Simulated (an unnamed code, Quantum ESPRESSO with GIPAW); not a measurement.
# The ²⁹Si spectrum of amorphous B₂Si₁₃O₂₉

Amorphous boron-doped silica of composition B₂Si₁₃O₂₉, as a cell of 44 atoms that classical molecular dynamics quenched from the melt and PBE relaxed. GIPAW shieldings (PBE, Quantum ESPRESSO) of its 13 Si atoms became shifts by a line fitted to 11 measured values of crystals (zero: tetramethylsilane), with a scatter of 1.4 ppm. The spectrum is drawn for fast spinning at 14.1 T, each atom's line broadened by 4 ppm.

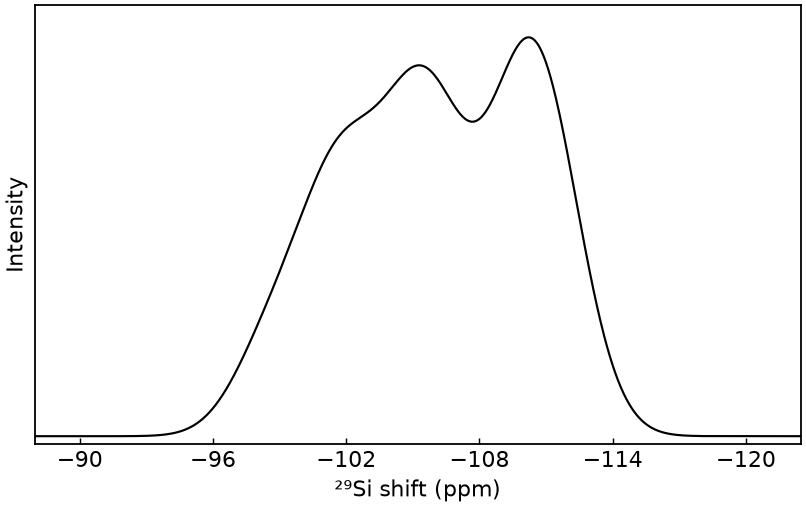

The isotropic shifts run from −98.6 to −111.8 ppm. Each atom has its own shift. A real glass has so many that they merge into a smooth band; with 13 atoms single humps mean little.

Values given without a source come from calculations.

Wall times in the study that this comes from, which may hold more runs than are used here (PBE, Si13B2O29, 44 atoms), on shared hosts:

| program | run | k-mesh | cutoff | hardware | wall time |
| --- | --- | --- | --- | --- | --- |
| unnamed code | cell relaxation | 2×2×2 | 420 eV | 4 threads of Intel Xeon Platinum 8259CL at 2.50GHz (Skylake/Cascade Lake) | 2.3 min |
| unnamed code | SCF and fields at the nuclei | 2×2×2 | 420 eV | 4 threads of Intel Xeon Platinum 8259CL at 2.50GHz (Skylake/Cascade Lake) | 26 s |

Each time is that of one step. Some steps read the files of earlier runs, which need not all be listed here.

[This study's Quantum ESPRESSO runs used a patched development version (8.0dev).]
